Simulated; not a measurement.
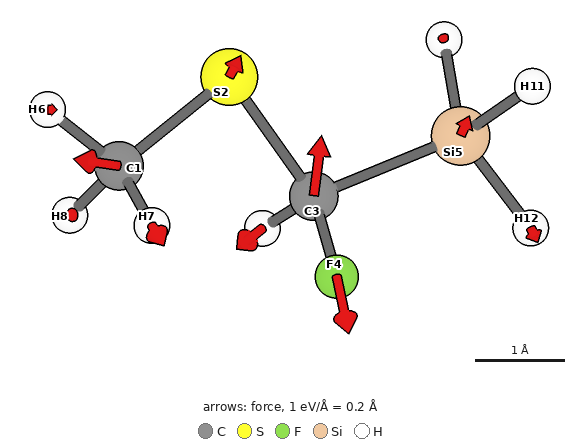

Starting geometry of C2H7FSSi (coarse preliminary run) with the computed forces as red arrows. A ball-and-stick model, seen at a tilt.

The start comes from a force field.

All numbers below come from RKS PBE-D4/def2-SVP. (force threshold 0.03 eV/Å; at most 200 steps)

**Is this structure relaxed? If not, where do the atoms go?**

It isn't relaxed: the largest force vector, on the F atom, is 4.14 eV/Å. The final displacements have little in common with the starting forces (cosine between the two patterns 0.12). Over 6 accepted moves (7 points after the start) the energy falls by 12.7 kcal/mol. The largest force component goes from 3.2 to 0.017 eV/Å. The line search rejected the trial step at point 4 of the run, counted from 0. An H atom moves most after the best rigid fit: 0.45 Å. By element the largest moves are H 0.45 Å, S 0.36 Å, F 0.35 Å, C 0.22 Å, Si 0.09 Å. Near-neighbour distances that change, for instance: C–F 1.304 → 1.406 Å, C–H 1.045 → 1.115 Å, C–S 1.762 → 1.825 Å, H–Si 1.451 → 1.502 Å. Bond angles that change, for instance: H–C–H 102.7° → 109.1°, F–C–H 112.9° → 107.1°, S–C–F 108.3° → 112.5°. Among other motions, groups turn about C–S by about 20°. Cost: 12 s on 4 threads of Arm Neoverse V1, on a shared host.
